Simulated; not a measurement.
**Band-structure calculation of RaCl$_{3}$ (part 2 of 3)**

The same run, continued: RaCl$_{3}$ (slab, 8 atoms in the cell); DFT PBEsol, spin-orbit coupling, plane waves, PAW; cutoff 600 eV, 6×6×1 k-mesh, Gaussian smearing of 0.05 eV. It belongs to a series of runs on one base structure; here: bands of the relaxed slab with spin-orbit coupling.

Geometry of the input (Å; fractional positions):
```
5.2409  0.0000  0.0000
-2.6204  4.5387  0.0000
0.0000  0.0000  25.6979
Cl 0.6667  0.3333  0.2965
Cl 0.0000  0.0000  0.3745
Ra 0.6667  0.3333  0.4149
Cl 0.3333  0.6667  0.4582
Cl 0.6667  0.3333  0.5418
Ra 0.3333  0.6667  0.5851
Cl 0.0000  0.0000  0.6255
Cl 0.3333  0.6667  0.7035
```

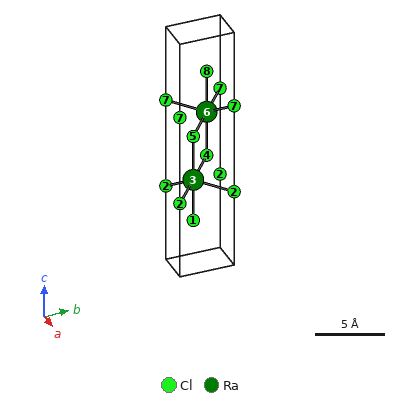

**Figure 1.** The structure (ball-and-stick view of the cell of the calculation, with the vacuum cut short, seen slightly off an axis; atoms are numbered from 1 in the order of the input).

Output, continued:
```
SCF iter   1: F=—  HF=-36757.589693 eV  |F-HF|=—  |Δ(HF+E_count)|=         —  Δρ=1.46e-2  dr2=2.48e0  dr2_m=0.00e0 (ungated)  ethr=3.09e-3  |M|=0.00e0 ∫|m|=0.00e0 μB  |m|>n=0.0e0 m-floor=0.0e0 τ_xc=0.0e0  β_m=1.00  p=-0.000 e·Å  D=-4.84e-13 V/Å  ΔV_dip=0.00 eV  dr2_dipole=7.23e-9  V_vac-E_F(+/−)=8.85/8.85 eV  ⟨swp⟩=8.0  Hψ=6638  notcnv=0  defer=19
efield: sawtooth ramp at fractional position 0.9800 (placed from the atoms, in the widest stretch of the axis that holds none; the zero of the levels goes with the place), width 0.0400; the density the first Hamiltonian is built on has a dipole p = -0.000 e·Å; the dipole correction subtracts the counter field D = -4.84e-13 V/Å, which shifts the + side's vacuum level by +0.00 eV against the − side's; the planar-averaged density in the ramp window peaks in size at 4.5e-8 e/Å³
preconditioner: auto → LDOS  [metal: Δε(μ)=0.008 eV  Ē_g=13.290 eV  σ=0.050 eV  W_gap=0.09  n_scr=80 (ndim 8)  ℏωp=11.4 eV  f_vac=0.536  D(μ)=42.38/eV (n_scr^D=430)  β→1.0]
spin=Noncollinear: LDOS preconditioning applied to the charge; magnetization (m_x, m_y, m_z) channels mix plain (no charge-response kernel on spin).
SCF iter   2: F=—  HF=-36757.167869 eV  |F-HF|=—  |Δ(HF+E_count)|=   4.22e-1  Δρ=1.10e-2  dr2=8.05e-1  dr2_m=0.00e0 (ungated)  ethr=3.03e-3  |M|=0.00e0 ∫|m|=0.00e0 μB  |m|>n=0.0e0 m-floor=0.0e0 τ_xc=0.0e0  β_m=0.91  p=-0.000 e·Å  D=-7.72e-7 V/Å  ΔV_dip=0.00 eV  dr2_dipole=5.61e-8  V_vac-E_F(+/−)=8.65/8.65 eV  ⟨swp⟩=3.0  Hψ=1328  notcnv=0  defer=250
SCF iter   3: F=—  HF=-36757.175358 eV  |F-HF|=—  |Δ(HF+E_count)|=   7.49e-3  Δρ=7.45e-3  dr2=7.23e-1  dr2_m=0.00e0 (ungated)  ethr=9.81e-4  |M|=0.00e0 ∫|m|=0.00e0 μB  |m|>n=0.0e0 m-floor=0.0e0 τ_xc=0.0e0  β_m=0.77  p=0.000 e·Å  D=8.06e-7 V/Å  ΔV_dip=-0.00 eV  dr2_dipole=2.08e-5  V_vac-E_F(+/−)=8.59/8.59 eV  ⟨swp⟩=2.6  Hψ=1104  notcnv=0  defer=250
SCF iter   4: F=—  HF=-36757.136342 eV  |F-HF|=—  |Δ(HF+E_count)|=   3.90e-2  Δρ=5.26e-3  dr2=4.58e-1  dr2_m=0.00e0 (ungated)  ethr=8.82e-4  |M|=0.00e0 ∫|m|=0.00e0 μB  |m|>n=0.0e0 m-floor=0.0e0 τ_xc=0.0e0  β_m=0.75  p=-0.000 e·Å  D=-1.05e-6 V/Å  ΔV_dip=0.00 eV  dr2_dipole=2.49e-6  V_vac-E_F(+/−)=8.55/8.55 eV  ⟨swp⟩=2.0  Hψ=852  notcnv=0  defer=250
SCF iter   5: F=—  HF=-36757.104512 eV  |F-HF|=—  |Δ(HF+E_count)|=   3.18e-2  Δρ=2.45e-3  dr2=1.30e-1  dr2_m=0.00e0 (ungated)  ethr=5.59e-4  |M|=0.00e0 ∫|m|=0.00e0 μB  |m|>n=0.0e0 m-floor=0.0e0 τ_xc=0.0e0  β_m=0.68  p=0.000 e·Å  D=6.29e-7 V/Å  ΔV_dip=-0.00 eV  dr2_dipole=1.30e-7  V_vac-E_F(+/−)=8.50/8.50 eV  ⟨swp⟩=2.0  Hψ=760  notcnv=0  defer=250
SCF iter   6: F=—  HF=-36757.096028 eV  |F-HF|=—  |Δ(HF+E_count)|=   8.48e-3  Δρ=1.20e-3  dr2=2.64e-2  dr2_m=0.00e0 (ungated)  ethr=1.59e-4  |M|=0.00e0 ∫|m|=0.00e0 μB  |m|>n=0.0e0 m-floor=0.0e0 τ_xc=0.0e0  β_m=0.67  p=0.000 e·Å  D=3.90e-7 V/Å  ΔV_dip=-0.00 eV  dr2_dipole=1.90e-8  V_vac-E_F(+/−)=8.47/8.47 eV  ⟨swp⟩=1.0  Hψ=674  notcnv=0  defer=250
SCF iter   7: F=—  HF=-36757.094031 eV  |F-HF|=—  |Δ(HF+E_count)|=   2.00e-3  Δρ=7.65e-4  dr2=1.14e-2  dr2_m=0.00e0 (ungated)  ethr=3.21e-5  |M|=0.00e0 ∫|m|=0.00e0 μB  |m|>n=0.0e0 m-floor=0.0e0 τ_xc=0.0e0  β_m=0.80  p=0.000 e·Å  D=9.05e-7 V/Å  ΔV_dip=-0.00 eV  dr2_dipole=2.45e-9  V_vac-E_F(+/−)=8.46/8.46 eV  ⟨swp⟩=1.0  Hψ=632  notcnv=0  defer=250
SCF iter   8: F=—  HF=-36757.092889 eV  |F-HF|=—  |Δ(HF+E_count)|=   1.14e-3  Δρ=5.11e-4  dr2=4.51e-3  dr2_m=0.00e0 (ungated)  ethr=1.39e-5  |M|=0.00e0 ∫|m|=0.00e0 μB  |m|>n=0.0e0 m-floor=0.0e0 τ_xc=0.0e0  β_m=0.77  p=-0.000 e·Å  D=-8.25e-8 V/Å  ΔV_dip=0.00 eV  dr2_dipole=2.92e-8  V_vac-E_F(+/−)=8.45/8.45 eV  ⟨swp⟩=2.0  Hψ=878  notcnv=0  defer=250
SCF iter   9: F=—  HF=-36757.092413 eV  |F-HF|=—  |Δ(HF+E_count)|=   4.75e-4  Δρ=3.33e-4  dr2=2.63e-3  dr2_m=0.00e0 (ungated)  ethr=5.50e-6  |M|=0.00e0 ∫|m|=0.00e0 μB  |m|>n=0.0e0 m-floor=0.0e0 τ_xc=0.0e0  β_m=0.80  p=-0.000 e·Å  D=-4.62e-8 V/Å  ΔV_dip=0.00 eV  dr2_dipole=3.91e-8  V_vac-E_F(+/−)=8.44/8.44 eV  ⟨swp⟩=1.4  Hψ=848  notcnv=0  defer=250
SCF iter  10: F=—  HF=-36757.092032 eV  |F-HF|=—  |Δ(HF+E_count)|=   3.81e-4  Δρ=1.60e-4  dr2=5.52e-4  dr2_m=0.00e0 (ungated)  ethr=3.21e-6  |M|=0.00e0 ∫|m|=0.00e0 μB  |m|>n=0.0e0 m-floor=0.0e0 τ_xc=0.0e0  β_m=0.90  p=-0.000 e·Å  D=-5.83e-7 V/Å  ΔV_dip=0.00 eV  dr2_dipole=1.38e-8  V_vac-E_F(+/−)=8.44/8.44 eV  ⟨swp⟩=1.0  Hψ=632  notcnv=0  defer=250
SCF iter  11: F=—  HF=-36757.091956 eV  |F-HF|=—  |Δ(HF+E_count)|=   7.66e-5  Δρ=6.81e-5  dr2=3.21e-5  dr2_m=0.00e0 (ungated)  ethr=6.74e-7  |M|=0.00e0 ∫|m|=0.00e0 μB  |m|>n=0.0e0 m-floor=0.0e0 τ_xc=0.0e0  β_m=0.92  p=-0.000 e·Å  D=-4.72e-7 V/Å  ΔV_dip=0.00 eV  dr2_dipole=1.54e-9  V_vac-E_F(+/−)=8.44/8.44 eV  ⟨swp⟩=2.0  Hψ=948  notcnv=0  defer=250
SCF iter  12: F=—  HF=-36757.091982 eV  |F-HF|=—  |Δ(HF+E_count)|=   2.65e-5  Δρ=3.54e-5  dr2=8.14e-6  dr2_m=0.00e0 (ungated)  ethr=3.92e-8  |M|=0.00e0 ∫|m|=0.00e0 μB  |m|>n=0.0e0 m-floor=0.0e0 τ_xc=0.0e0  β_m=0.84  p=-0.000 e·Å  D=-2.82e-7 V/Å  ΔV_dip=0.00 eV  dr2_dipole=1.69e-10  V_vac-E_F(+/−)=8.44/8.44 eV  ⟨swp⟩=2.1  Hψ=1118  notcnv=0  defer=250
SCF iter  13: F=—  HF=-36757.091982 eV  |F-HF|=—  |Δ(HF+E_count)|=   5.86e-7  Δρ=1.06e-5  dr2=1.35e-6  dr2_m=0.00e0 (ungated)  ethr=9.93e-9  |M|=0.00e0 ∫|m|=0.00e0 μB  |m|>n=0.0e0 m-floor=0.0e0 τ_xc=0.0e0  β_m=0.92  p=-0.000 e·Å  D=-1.48e-7 V/Å  ΔV_dip=0.00 eV  dr2_dipole=4.70e-11  V_vac-E_F(+/−)=8.44/8.44 eV  ⟨swp⟩=2.0  Hψ=934  notcnv=0  defer=250
SCF iter  14: F=—  HF=-36757.091982 eV  |F-HF|=—  |Δ(HF+E_count)|=   1.98e-8  Δρ=5.30e-6  dr2=3.78e-7  dr2_m=0.00e0 (ungated)  ethr=1.65e-9  |M|=0.00e0 ∫|m|=0.00e0 μB  |m|>n=0.0e0 m-floor=0.0e0 τ_xc=0.0e0  β_m=0.92  p=-0.000 e·Å  D=-7.04e-8 V/Å  ΔV_dip=0.00 eV  dr2_dipole=3.67e-10  V_vac-E_F(+/−)=8.45/8.45 eV  ⟨swp⟩=2.0  Hψ=862  notcnv=0  defer=250
SCF iter  15: F=-36757.091982 eV  HF=-36757.091982 eV  |F-HF|=5.29e-8  |Δ(HF+E_count)|=   1.13e-8  Δρ=3.11e-6  dr2=9.24e-8  dr2_m=0.00e0 (ungated)  ethr=1.22e-10  |M|=0.00e0 ∫|m|=0.00e0 μB  |m|>n=0.0e0 m-floor=0.0e0 τ_xc=0.0e0  p=-0.000 e·Å  D=-1.27e-8 V/Å  ΔV_dip=0.00 eV  dr2_dipole=2.09e-12  V_vac-E_F(+/−)=8.45/8.45 eV  ⟨swp⟩=34.7  Hψ=9145  notcnv=0
SCF 1 converged in 15 iterations: F = -36757.091982 eV  dr2 = 9.24e-8
  greatest PAW one-centre occupation: 0.993 electrons in one spin orbital (limit 2), on the Ra atom at site 5 (counted from 0), in its partial waves of l = 2
NSCF: frozen V_eff on 37 k-points
efield: sawtooth ramp at fractional position 0.9800 (kept from the solve that this one continues, or follows in the run), width 0.0400; the density the first Hamiltonian is built on has a dipole p = -0.000 e·Å; the dipole correction subtracts the counter field D = -1.27e-8 V/Å, which shifts the + side's vacuum level by +0.00 eV against the − side's; the planar-averaged density in the ramp window peaks in size at 3.4e-8 e/Å³
WARN: The output density's exchange-correlation potential varies sharply where the density is thin. Do not read a vacuum level from v_tot or v_xc, or from such a field of the output density. On a cell that repeats whose density bears no net charge and no dipole along the vacuum's axis use v_es (v_loc + v_h of the components); under efield.dipole_correction with no amplitude use v_es + v_field, which holds any external_charges[].barrier, or the levels of the report's work_function block, which leave it out; under a non-zero efield.amplitude the vacuum is tilted and has no level; on a cell that repeats and bears such a dipole with no correction it is tilted too, and efield.dipole_correction with no amplitude gives each side of its ramp a level where efield: is served; in a cell that repeats whose density bears a net charge (total_charge, or a fill off its count) it is curved and has none; of a slab under crystal.periodic whose density bears no net charge use v_es, which has a level on each side, short of where the two are joined; of another it falls or rises all the way out and has none; of a slab beside external_charges read slab_vacuum_level instead, which it has where they leave it neutral. The grid or the basis barely resolves most such structure, and the values can differ between equally converged runs; as a rule a tighter scf.convergence.dr2_threshold does not remove it. Where the density itself ripples (under the LDA too) a higher basis.ecutwfc lessens it. The files hold the spikes' plane waves up to the density's cutoff. Files: v_tot_of_output_density and the like, and their columns of v_z.tsv (output.write_potential); v_xc_of_output_density and the like, and their columns of v_comp_z.tsv (output.write_potential_components). Measured: with its Gaussian average of σ = 0.25 Å subtracted twice, the exchange-correlation potential is over 0.1 eV at 5252 of the grid points where the equally averaged density (valence and model cores) is under 1e-3 e/Å³, and 2.12 eV at the most among them, at an averaged density of 9.8e-4 e/Å³. The input density's (outcome.potential() and, of a run that writes arrays, v_tot and v_xc) is over 0.1 eV, so measured, at 5246 points of its own thin density, 2.12 eV at the most. See output.write_potential in the manual, Limitations
SCF converged after 15 iterations
the last check of whether an eigenvalue changes by more than its tolerance under the output density was not made (no_room)
Magnetization: |M| = 0.0000 μB,  M = (+0.0000, +0.0000, +0.0000) μB
Absolute magnetization: 0.0000 μB (∫|m|)
  site 0: m = (+0.0000, +0.0000, +0.0000) μB, |m| = 0.0000 μB  (R = 1.25 Å)
  site 1: m = (+0.0000, +0.0000, +0.0000) μB, |m| = 0.0000 μB  (R = 1.32 Å)
  site 2: m = (+0.0000, +0.0000, +0.0000) μB, |m| = 0.0000 μB  (R = 1.25 Å)
  site 3: m = (+0.0000, +0.0000, +0.0000) μB, |m| = 0.0000 μB  (R = 1.33 Å)
  site 4: m = (+0.0000, +0.0000, +0.0000) μB, |m| = 0.0000 μB  (R = 1.33 Å)
  site 5: m = (+0.0000, +0.0000, +0.0000) μB, |m| = 0.0000 μB  (R = 1.25 Å)
  site 6: m = (+0.0000, +0.0000, +0.0000) μB, |m| = 0.0000 μB  (R = 1.32 Å)
  site 7: m = (+0.0000, +0.0000, +0.0000) μB, |m| = 0.0000 μB  (R = 1.25 Å)
Free energy (F): -36757.091982 eV
Harris-Foulkes:  -36757.091982 eV  (|F-HF|=5.29e-8)
Internal energy: -36757.035702 eV  (E = F + TS)
E sigma→0 (E₀):  -36757.063842 eV
Entropy (-TS):   -0.056279 eV (-7.035 meV/atom)
Fermi energy:    -3.605787 eV
Dipole field:    D = 0.000001 V/Å  (p = 0.000004 e·Å, saw-weighted, corrected)
Work function:   Φ+ = 8.4464 eV   Φ− = 8.4465 eV
Levels:          The Fermi level and band energies are counted from a zero that moves with the ramp; work functions are not
--- Per-component energies (eV) ---
  E_band       = -1892.521526
  E_kinetic    = 1613.265367
  E_local      = -46996.487125  (includes V_loc(G=0)·N_el)
  E_nonlocal   = 1159.689450
  E_hartree    = 22140.971744
  E_xc         = -1822.000693
  E_vxc        = -1116.055192  (∫ρ·V_xc dr)
  E_paw        = -26373.935091  (= ΣΔE_a)
  E_vpaw       = -834.871150  (= ΣTr[D̂ρ^β])
  E_aug_tail   = 0.000491  (compensation charges beyond the density's cutoff)
  E_efield     = 0.000000  (sawtooth field / dipole correction)
  E_vefield    = -0.000000  (∫n·V_field dr)
  E_ewald      = 13520.539586
  E_core_change = 0.920569  (= ΣΔE_core)
  E_smearing   = -0.056279  (= −TS)
  E_closure    = -0.000000  (closes the sum)
  Σ components = -36757.091982   (vs F -36757.091982, Δ=0.00e0)
--- Forces (eV/Å), atoms counted from 1 ---
  atom   1  Cl     0.00000000    -0.00000000     0.03092746
  atom   2  Cl     0.00000000    -0.00000000    -0.00223462
  atom   3  Ra    -0.00000000     0.00000000    -0.00320102
  atom   4  Cl    -0.00000000     0.00000000     0.01239488
  atom   5  Cl     0.00000000    -0.00000000    -0.01239722
  atom   6  Ra     0.00000000    -0.00000000     0.00320697
  atom   7  Cl    -0.00000000     0.00000000     0.00222928
  atom   8  Cl    -0.00000000     0.00000000    -0.03092636
  max |Σ_I F_I| component: 6.34e-7 eV/Å
--- Band table (eV; the first three rows and the last of 7) ---
  k-point 0: bands = ["-67.2697", "-67.2697", "-67.2697", "-67.2697", "-67.2641", "-67.2641", "-67.2641", "-67.2641", "-61.7137", "-61.7137", "-61.7137", "-61.7137", "-61.7098", "-61.7098", "-61.7098", "-61.7098", "-61.7053", "-61.7053", "-61.7053", "-61.7053", "-30.0689", "-30.0689", "-30.0652", "-30.0652", "-16.7336", "-16.7336", "-16.5193", "-16.5193", "-16.4339", "-16.4339", "-16.2613", "-16.2613", "-15.9984", "-15.9984", "-15.9234", "-15.9234", "-15.7248", "-15.7248", "-15.6953", "-15.6953", "-10.7196", "-10.7196", "-10.6708", "-10.6708", "-10.5948", "-10.5948", "-10.5408", "-10.5408", "-5.4315", "-5.4315", "-5.3672", "-5.3672", "-5.2411", "-5.2411", "-5.1835", "-5.1835", "-5.1229", "-5.1229", "-4.7141", "-4.7141", "-4.4465", "-4.4465", "-4.4077", "-4.4077", "-4.3395", "-4.3395", "-4.1960", "-4.1960", "-4.0673", "-4.0673", "-3.9763", "-3.9763", "-3.9117", "-3.9117", "-3.8349", "-3.8349", "-3.7569", "-3.7569", "-3.7113", "-3.7113", "-3.6778", "-3.6778", "-3.6673", "-3.6673", "1.9449", "1.9449", "2.9104", "2.9104", "2.9238", "2.9238", "3.0502", "3.0502", "3.2212", "3.2212", "3.2734", "3.2734", "3.8315", "3.8315", "4.3210", "4.3210", "4.5041", "4.5041", "4.9470", "4.9470", "5.2275", "5.2275", "5.3980", "5.3980", "5.5290", "5.5290", "5.5586", "5.5586", "5.7950", "5.7950", "5.9405", "5.9405", "5.9929", "5.9929", "6.0417", "6.0417", "6.2791", "6.2791", "6.6081", "6.6081", "6.6291", "6.6291"]
  k-point 1: bands = ["-67.2697", "-67.2697", "-67.2697", "-67.2697", "-67.2641", "-67.2641", "-67.2641", "-67.2641", "-61.7137", "-61.7137", "-61.7137", "-61.7137", "-61.7098", "-61.7098", "-61.7098", "-61.7098", "-61.7053", "-61.7053", "-61.7053", "-61.7053", "-30.0672", "-30.0672", "-30.0639", "-30.0639", "-16.7560", "-16.7560", "-16.6364", "-16.6364", "-16.3753", "-16.3753", "-16.2600", "-16.2600", "-16.0321", "-16.0321", "-15.9196", "-15.9196", "-15.7035", "-15.7035", "-15.6482", "-15.6482", "-10.7224", "-10.7224", "-10.6761", "-10.6761", "-10.5978", "-10.5978", "-10.5476", "-10.5476", "-5.3116", "-5.3116", "-5.2478", "-5.2478", "-5.2065", "-5.2065", "-5.0441", "-5.0441", "-5.0034", "-5.0034", "-4.9115", "-4.9115", "-4.5980", "-4.5980", "-4.4922", "-4.4922", "-4.3515", "-4.3515", "-4.2208", "-4.2208", "-4.0959", "-4.0959", "-3.9916", "-3.9916", "-3.8958", "-3.8958", "-3.7654", "-3.7654", "-3.7424", "-3.7424", "-3.6987", "-3.6987", "-3.6724", "-3.6724", "-3.6252", "-3.6252", "2.3701", "2.3701", "2.8586", "2.8586", "3.0025", "3.0025", "3.0671", "3.0671", "3.3449", "3.3449", "3.4362", "3.4362", "4.0488", "4.0488", "4.3946", "4.3946", "4.6926", "4.6926", "4.9406", "4.9406", "5.2245", "5.2245", "5.2909", "5.2909", "5.3719", "5.3719", "5.5604", "5.5604", "5.6762", "5.6762", "5.7778", "5.7778", "5.8954", "5.8954", "6.0684", "6.0684", "6.4549", "6.4549", "6.6971", "6.6971", "6.7794", "6.7794"]
```

The PBEsol single point with spin-orbit coupling behind this (8 atoms in its input) took 33 min (wall time) on 2 threads of Arm Neoverse V1, with a peak memory of 5.3 GiB. The command was `dft run input.yaml --threads 2 --pin off --max-ram 5632MiB --backend cpu --events-out ev --progress --plain --runs-dir out`. The host was shared, so the time is rough. The program was a development build.
